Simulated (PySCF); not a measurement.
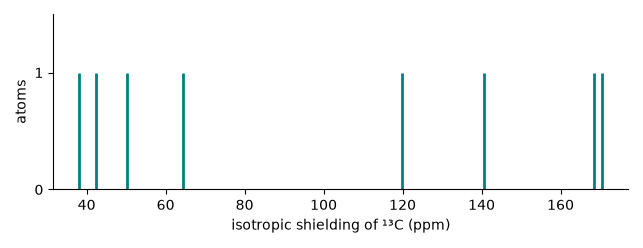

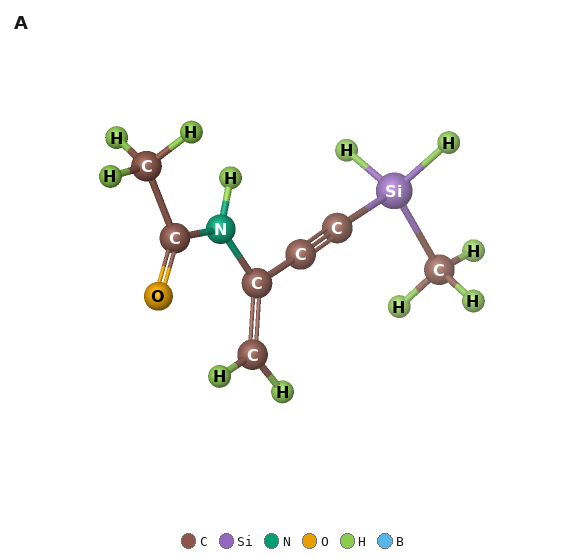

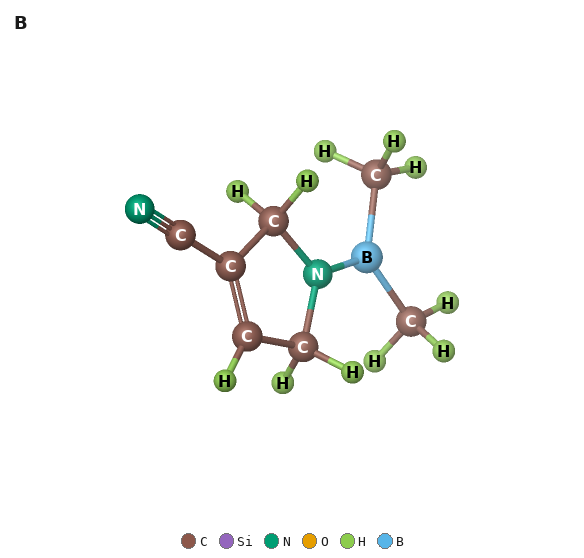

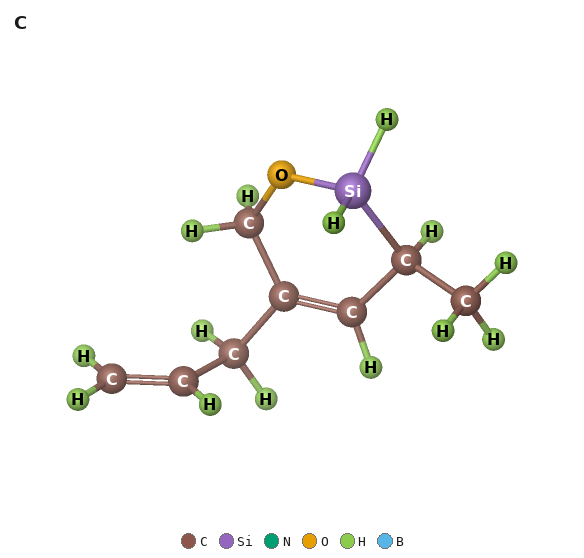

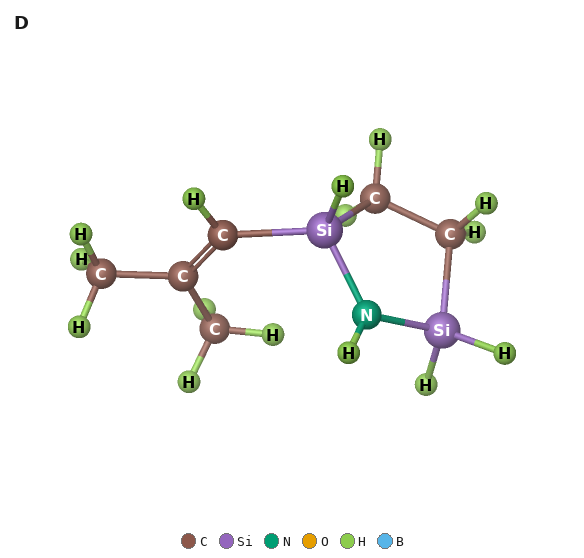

The sticks are computed shieldings of one of the molecules, for one fixed geometry (GFN2-xTB) with near-equal lines merged to their mean. Low shielding means a high chemical shift. Method: GIAO PBE0/pcSseg-1 NMR shielding, non-relativistic, gas phase (PySCF 2.14.0).

Question: Match the spectrum to a structure.

Answer: C, `C=CCC1=C[C@H](C)[SiH2]OC1`. Its 8 C atoms give lines at 38.1, 42.3, 50.3, 64.4, 119.9, 140.6, 168.5, 170.5 ppm.

The geometry is semi-empirical. Around B, Si such bond lengths and angles can be off by a tenth of an ångström or more and by several degrees, and values that hang on the shape move with them.

Timing: 4 timed runs behind this (PBE0/pcSseg-1 NMR shielding; inputs of 21 to 24 atoms) took 61 to 83 s of wall time each, on one thread of Arm Neoverse N1 or Arm Neoverse V2. The hosts were shared, so the times are rough.
